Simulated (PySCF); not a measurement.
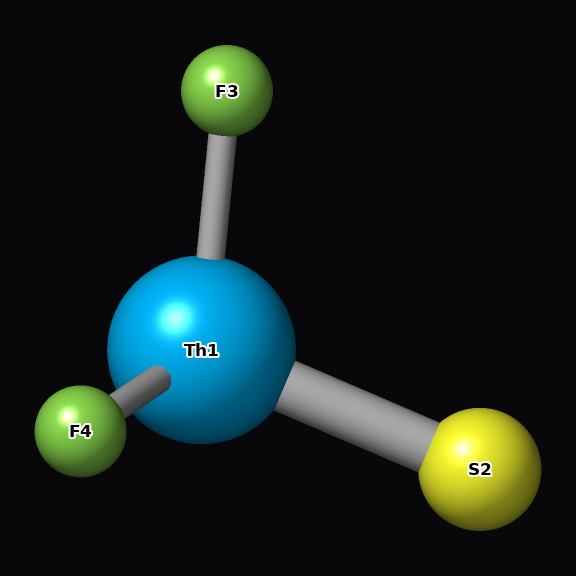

The thickness of each stick grows with its Mayer bond order. Charge 0, singlet. Computed geometry: PBE/RSC97/def2-SVP with core potentials optimisation. Level of theory: PBE/RSC97/def2-SVP, core potentials on Th (PySCF 2.14.0).

List the Mayer bond orders of Th1–S2, Th1–F3 (one bond of each equivalent set).

```csv
bond,Mayer order,length (Å)
Th1–S2,2.57,2.424
Th1–F3,1.20,2.098
```

The search tried a few shapes and spins; others may lie lower.

Timing: the PySCF run behind this (4 atoms in its input) needed 2.1 min on 2 threads of Arm Neoverse V2. The host was shared with other jobs.
